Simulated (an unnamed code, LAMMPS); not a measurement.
# Liquid mixture of diglyme and H2O at 300 K (72 atoms): cost and accuracy of settings, part 4 of 4

One fixed geometry of liquid mixture of diglyme and H2O at 300 K (72 atoms) is solved on a ladder of settings. A setting counts as converged where the r.m.s. difference of forces stays under 1 % of the r.m.s. force.

unnamed code; Kohn-Sham DFT, PBE+D3(BJ), PAW (set soft_2), plane waves.

The cell: 18 C, 10 O and 44 H. The network of contacts between molecules at the start is that of the classical potential that made the cell. The density was typed from a rule of thumb and may lie off the real one at this temperature. Only the Γ point is sampled in the main run, in a cell whose shortest periodic width is 9 Å.

So far. Step 11 (K-mesh 2×2×2): Forces differ from the reference by 12 meV/Å r.m.s., 1.4 % of their size, over a tolerance of 1 %; the energy by -0.41 meV/atom and the gap by -0.048 eV. It took 27 s and 9 cycles; the reference's time can't be set against it, since the two runs asked for unlike analyses. This is the tighter run, so the reference isn't converged in this setting (nor is this run shown to be). Step 12 (With total_charge = 1): Forces differ from the reference by 69 meV/Å r.m.s., 8.1 % of their size.

### 15. Distances and neighbours

These statistics describe the geometry on which the runs were made.

Density 0.942 g/cm³, 10.30 Å³ an atom.

Pair distribution functions g(r), in bins of 0.2 Å:

| r (Å) | total | H-H | H-C | H-O | C-C | C-O | O-O |
| --- | --- | --- | --- | --- | --- | --- | --- |
| 0.90 | 0.12 | 0.00 | 0.00 | 0.70 | 0.00 | 0.00 | 0.00 |
| 1.10 | 4.09 | 0.00 | 13.05 | 0.64 | 0.00 | 0.00 | 0.00 |
| 1.30 | 0.30 | 0.00 | 0.00 | 0.00 | 0.00 | 4.33 | 0.00 |
| 1.50 | 0.99 | 0.00 | 0.00 | 0.00 | 4.66 | 10.01 | 0.00 |
| 1.70 | 0.80 | 2.14 | 0.00 | 0.00 | 0.00 | 0.00 | 0.00 |
| 1.90 | 0.49 | 0.90 | 0.00 | 0.89 | 0.00 | 0.00 | 0.00 |
| 2.10 | 1.65 | 0.54 | 1.46 | 5.92 | 0.00 | 0.00 | 0.00 |
| 2.30 | 0.82 | 0.86 | 0.80 | 0.26 | 1.76 | 1.47 | 0.00 |
| 2.50 | 1.00 | 1.22 | 0.64 | 0.86 | 1.22 | 1.84 | 0.00 |
| 2.70 | 0.86 | 0.88 | 0.92 | 1.29 | 0.00 | 0.00 | 1.59 |
| 2.90 | 0.76 | 0.90 | 0.79 | 0.78 | 0.41 | 0.00 | 1.38 |
| 3.10 | 0.71 | 0.76 | 0.78 | 0.69 | 0.19 | 0.50 | 1.23 |
| 3.30 | 0.97 | 1.09 | 0.96 | 1.04 | 0.34 | 0.92 | 0.56 |
| 3.50 | 0.90 | 0.95 | 0.95 | 0.88 | 0.99 | 0.66 | 0.00 |
| 3.70 | 0.93 | 0.95 | 1.05 | 0.63 | 1.46 | 0.59 | 0.44 |
| 3.90 | 0.92 | 1.00 | 1.06 | 0.71 | 0.83 | 0.54 | 0.79 |
| 4.10 | 1.03 | 1.19 | 0.96 | 0.84 | 0.76 | 0.98 | 1.74 |
| 4.30 | 1.00 | 0.97 | 1.15 | 0.91 | 0.79 | 0.98 | 0.64 |

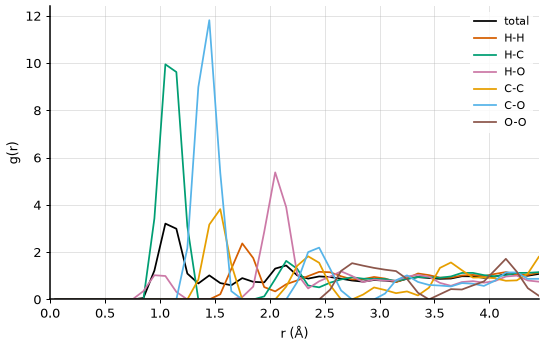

Pair distribution functions, lightly smoothed.

Bonds by pair of elements; cutoffs follow the first minimum of g(r), held within bounds set by covalent radii, and pairs that aren't listed don't count as bonded:

| pair A-B | cutoff (Å) | bonds | mean length (Å) | spread (Å) | shortest (Å) | B about A | A about B |
| --- | --- | --- | --- | --- | --- | --- | --- |
| H-C | 1.34 | 42 | 1.09 | 0.028 | 1.02 | 0.955 | 2.33 |
| H-O | 1.21 | 2 | 1 | 0 | 1 | 0.045 | 0.2 |
| C-C | 1.85 | 6 | 1.53 | 0.033 | 1.49 | 0.667 | 0.667 |
| C-O | 1.73 | 18 | 1.43 | 0.038 | 1.37 | 1 | 1.8 |

How many atoms have how many bonded neighbours:

| element | mean | 1 | 2 | 4 |
| --- | --- | --- | --- | --- |
| C | 4 | 0 | 0 | 18 |
| H | 1 | 44 | 0 | 0 |
| O | 2 | 0 | 10 | 0 |

Bond angles (no mean is given where the spread exceeds 20°):

| angle | count | mean (°) | spread (°) |
| --- | --- | --- | --- |
| H-C-O | 42 | 109 | 4.1 |
| H-C-H | 30 | 108 | 4.8 |
| C-C-H | 24 | 110 | 3 |
| C-C-O | 12 | 111 | 3.8 |
| C-O-C | 9 | 111 | 3.6 |

Counting bonds as in the table, all C atoms have 4, all H atoms have 1 and all O atoms have 2 bonded neighbours. The H-C-O angle averages 109° with a spread of 4°.

The surroundings of C52, which bears the longest force, nearest first, numbered as they follow in the input and with coordinates relative to it.

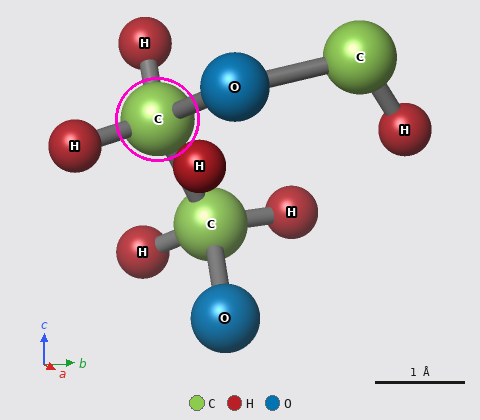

The atoms of the table, within 2.8 Å (arrows a, b, c point along x, y, z); some may hide others; the central atom is ringed.

| atom | x | y | z | distance (Å) | bonds | Löwdin charge (e) | Fx | Fy | Fz (eV/Å) |
| --- | --- | --- | --- | --- | --- | --- | --- | --- | --- |
| C52 | 0.00 | 0.00 | 0.00 | 0.00 | 4 | -0.08 | 2.42 | 1.57 | -2.13 |
| H63 | -0.67 | 0.03 | 0.77 | 1.03 | 1 | 0.21 | -2.25 | 0.02 | 1.86 |
| H64 | 0.28 | -1.03 | -0.24 | 1.10 | 1 | 0.20 | -0.13 | 0.06 | -0.15 |
| O51 | 1.25 | 0.57 | 0.50 | 1.46 | 2 | -0.35 | -0.52 | 1.11 | 0.06 |
| C53 | -0.48 | 0.74 | -1.28 | 1.56 | 4 | -0.08 | 1.88 | -2.14 | 0.16 |
| H66 | -1.27 | 0.16 | -1.68 | 2.11 | 1 | 0.20 | -1.57 | -0.58 | -0.44 |
| H65 | -0.76 | 1.76 | -1.21 | 2.27 | 1 | 0.18 | -0.49 | 1.41 | 0.73 |
| O54 | 0.60 | 0.63 | -2.21 | 2.38 | 2 | -0.36 | 0.09 | 0.71 | -1.21 |
| C50 | 1.22 | 2.03 | 0.79 | 2.50 | 4 | -0.08 | 0.26 | -1.95 | 1.83 |
| H71 | 2.72 | -0.23 | -0.19 | 2.74 | 1 | 0.39 | 0.96 | 0.07 | 0.78 |
| H62 | 1.05 | 2.60 | -0.07 | 2.81 | 1 | 0.21 | -0.48 | 0.80 | -1.68 |

The column of bonds counts only the pairs H-C within 1.34 Å, H-O within 1.21 Å, C-C within 1.85 Å, C-O within 1.73 Å; other neighbours, such as metal atoms beside each other in a compound, aren't counted, and periodic images can show an atom twice.

### 16. Results

```json
{
  "free energy per atom": "-151.2364 eV/atom",
  "pressure": "0.8459 GPa",
  "r.m.s. force component": "0.8546 eV/Å",
  "gap (highest filled to lowest empty level)": "4.588 eV",
  "wall time of the 10 DFT runs": "2.1 min"
}
```

What this shows: Tightening the reference moves its forces by 0.68 % with a cutoff of 600 eV and 1.4 % with the k-mesh 2×2×2, so it isn't converged in k-sampling. Of the other numerical variants, support functions low (0.76 %) stays within 1 % of the reference; cutoff 350 eV (2.8 %) lies over 1 %. Among the changes of functional, dispersion, potentials or spin set against this reference, functional LDA (no dispersion) moves the forces most, by 288 meV/Å r.m.s. (34 %). At 72 atoms the run with support functions low takes roughly 12 times the time of plane waves (whose run also made extra analyses, so the like-for-like ratio is larger), in 11 SCF cycles against 9. Differences between support functions and plane waves include what basis error the plane-wave run still has.

In the run with charge -1 (smearing 0.025 eV, spin polarised): the moment of 0.87 μB falls short of a whole electron because smearing spreads the odd electron over both spins. In the reference run: filled and empty levels are parted by 4.59 eV (at Γ alone); a semilocal functional tends to put such gaps too low. In a disordered cell it changes from sample to sample and from frame to frame. Counting bonds as in the table, all C atoms have 4, all H atoms have 1 and all O atoms have 2 bonded neighbours.

What to keep in mind: In the spin-polarised runs the search for a state of lower energy was switched off. The force components of 0.85 eV/Å r.m.s. hold both thermal displacement and the mismatch between the potential that made the cell and DFT, above all in bond lengths inside molecules. The pressure of a single frame lacks the kinetic term. Charged cells carry a uniform neutralising background, with no correction for images.

Measured cost of this study's runs, whether or not they are used above (H22C9O5, 72 atoms), on shared hosts:

| program | run | level | charge | k-mesh | cutoff | hardware | wall time |
| --- | --- | --- | --- | --- | --- | --- | --- |
| unnamed code | SCF and DOS | PBE+D3(BJ) | 0 | 1×1×1 | 420 eV | 4 threads of Arm Neoverse V2 | 4.1 s |
| unnamed code | SCF and DOS | PBE+D3(BJ) | 0 | 1×1×1 | 930 eV | 4 threads of Arm Neoverse V2 | 14 s |
| unnamed code | SCF and DOS | LDA | 0 | 1×1×1 | 420 eV | 4 threads of Arm Neoverse V2 | 3.7 s |
| unnamed code | SCF and DOS | PBE+D3(BJ), low-accuracy support functions | 0 | 1×1×1 | 420 eV | 4 threads of Arm Neoverse V2 | 50 s |
| unnamed code | SCF and DOS | PBE+D3(BJ), spin-polarised | -1 | 1×1×1 | 420 eV | 4 threads of Arm Neoverse V2 | 11 s |
| unnamed code | SCF and DOS | PBE | 0 | 1×1×1 | 420 eV | 4 threads of Arm Neoverse V2 | 3.9 s |
| unnamed code | SCF and DOS | PBE+D3(BJ) | 0 | 1×1×1 | 600 eV | 4 threads of Arm Neoverse V2 | 6.5 s |
| unnamed code | SCF and DOS | PBE+D3(BJ) | 0 | 1×1×1 | 350 eV | 4 threads of Arm Neoverse V2 | 2.9 s |
| unnamed code | SCF and DOS | PBE+D3(BJ) | 0 | 2×2×2 | 420 eV | 4 threads of Arm Neoverse V2 | 27 s |
| unnamed code | SCF and DOS | PBE+D3(BJ) | +1 | 1×1×1 | 420 eV | 4 threads of Arm Neoverse V2 | 4.8 s |

[Logs are printed without paths, hosts, clocks, repeated set-up lines and the standing remarks that a program may print on its own settings, such as how far it seeks lower states.]

[Hosts, paths, dates, database ids (printed as entryN), source tags and the programs' standing remarks are cut or masked in the printed files.]
